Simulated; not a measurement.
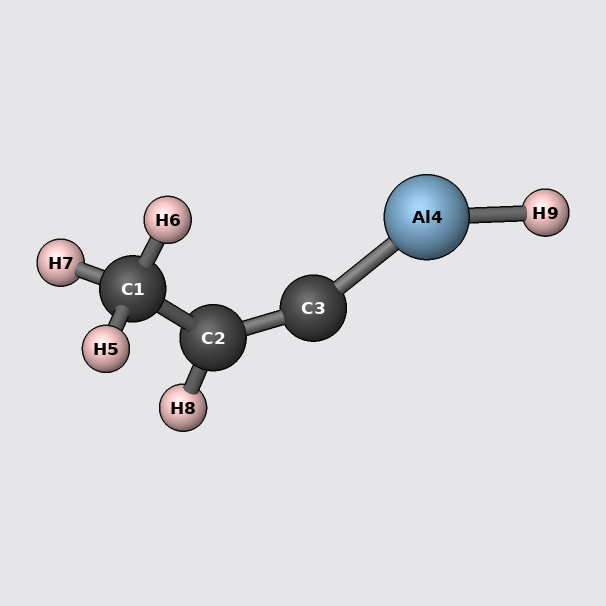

The questions are on Mulliken charges. The computed structure is the end point of a PBE0-D4/def2-TZVP optimisation. No frequency run is at hand to confirm it as a minimum. Level of theory: RKS PBE0-D4/def2-TZVP.

Which atom carries the highest charge (most positive or least negative)?

Answer. Al4 (0.23 e).

And the lowest?

Answer. C1, C3 (−0.28 e).

Give the Mulliken charges atom by atom.

```tsv
atom	value (e)
C1	−0.28
C2	−0.12
C3	−0.28
Al4	0.23
H5	0.13
H6	0.13
H7	0.13
H8	0.13
H9	−0.06
```

Mulliken values depend strongly on the basis set and can even reverse the polarity of a bond.

A run of the PBE0-D4/def2-TZVP calculation behind this (9 atoms in its input) took 19 s on 2 threads of Arm Neoverse V1. The host was shared with other jobs. The program was a development build.
